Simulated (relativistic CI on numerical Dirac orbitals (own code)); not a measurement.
**Os⁴⁺: relativistic CI calculation**

- system: Os⁴⁺.
- method: Dirac-Coulomb-Breit CI, KLI orbitals optimised for each configuration, model QED (radiative potential, 1s self-energy scaled to tabulated hydrogen-like ionisation energies), multiplet model of photoemission in the sudden approximation (relativistic CI on numerical Dirac orbitals, in-house)

Key numbers:

| quantity | value |
| --- | --- |
| outcome | converged |
| hardware | 1 CPU thread, shared host |
| CPU time | 4.9 s |

Remarks:

Limits: free-ion energies without screening by ligands, so binding energies differ from solids by tens of eV.

Input:
```
atom Os  Z=76  charge=4  electrons=72
nucleus A=192  rms_radius_fm=5.4126
hamiltonian dirac-coulomb  breit=on  qed=on  c_scale=1
orbitals kli  potential=per-configuration
slater_scale 1
correlation none
mixing on
configurations
  [Xe] 4f14 5d4
  [Kr] 4d9 4f14 5s2 5p6 5d4
end
photoemission 4d T=300 lorentz=2.45 gauss=0.6
crystal_field free
```

The program writes its results to a structured record and prints no log; tables and figures of this report are taken from that record.

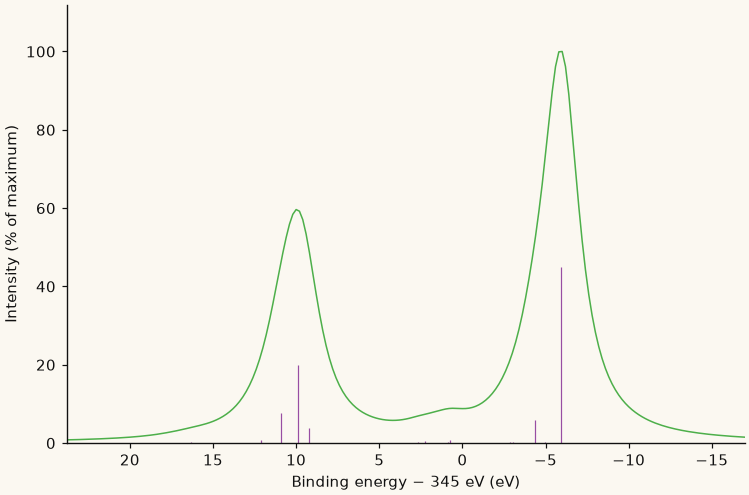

**Figure 1.** 4d photoemission of Os⁴⁺, [Xe] 4f¹⁴ 5d⁴, in no crystal field (free ion). Sticks are the strongest transitions, on a scale of their own. Multiplet model: relativistic Dirac–Coulomb–Breit theory, one configuration a step, Slater integrals scaled by 1, 300 K, Voigt broadening (Lorentzian 2.45 eV, Gaussian 0.6 eV full widths), computed with a radial Dirac CI code. The main maxima lie at 339.1 eV (100) and 355.0 eV (60), heights in % of the largest; the centroid is at 345.5 eV. The ground state has S = 1.80.
